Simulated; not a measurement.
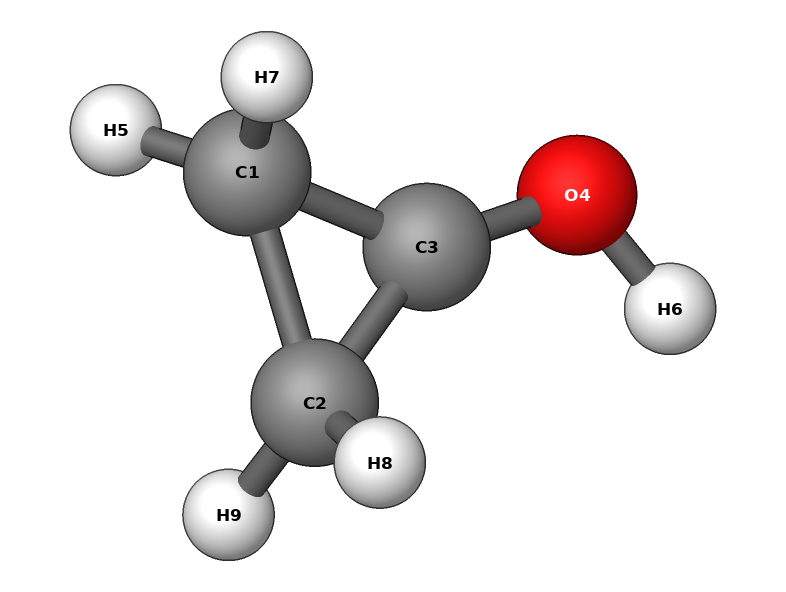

The questions are on Mulliken charges. Charge +1, singlet. The geometry was computed by an optimisation with PBE0-D4/def2-TZVP. No frequency run is at hand to confirm it as a minimum. Properties computed with RKS PBE0-D4/def2-TZVP.

Give the Mulliken charges atom by atom.

```json
{"atom": "C1", "value (e)": "−0.21"}
{"atom": "C2", "value (e)": "−0.21"}
{"atom": "C3", "value (e)": "0.25"}
{"atom": "O4", "value (e)": "−0.14"}
{"atom": "H5", "value (e)": "0.23"}
{"atom": "H6", "value (e)": "0.41"}
{"atom": "H7", "value (e)": "0.23"}
{"atom": "H8", "value (e)": "0.23"}
{"atom": "H9", "value (e)": "0.23"}
```

Mulliken values depend strongly on the basis set and can even reverse the polarity of a bond.

The PBE0-D4/def2-TZVP run behind this (9 atoms in its input) needed 37 s of wall time on 2 threads of Arm Neoverse V1. The host was shared, so the time is rough. The program was a development build.
